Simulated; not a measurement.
# P on Ru(0001): the work function

The potential energy of an electron, averaged over planes parallel to the surface, for a clean slab of Ru(0001) and one with P on its upper face (PBE). Zero is each slab's Fermi level.

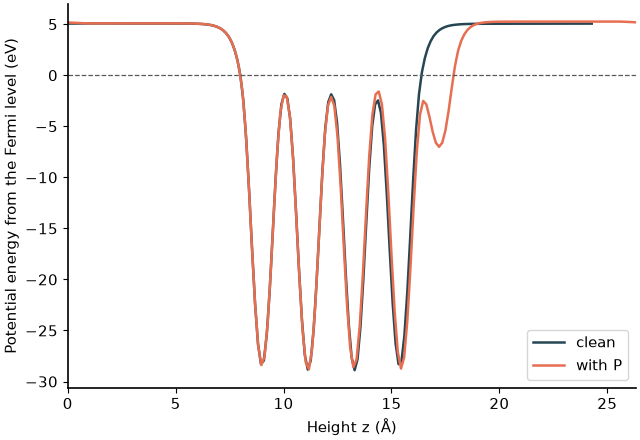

There is one P atom to 12.6 Å² of surface. P raises the work function of the covered face from 5.05 to 5.25 eV; the bare lower face of the same slab stays at 5.08 eV. A rise means that the layer carries a dipole with its negative end outwards, of 0.01 e Å for each adsorbate. The slopes at the cell's edges are the counter-step of the dipole correction.

Values given without a source come from calculations.

Run times and hardware (PBE, cutoff 420 eV), all on 4 threads of Arm Neoverse V1, shared host:

| run | formula | atoms | k-mesh | wall time |
| --- | --- | --- | --- | --- |
| relaxation of atoms | Ru | 4 | 12×12×1 | 9.5 s |
| relaxation of atoms and DOS | PRu8 | 18 | 6×6×1 | 3.9 min |
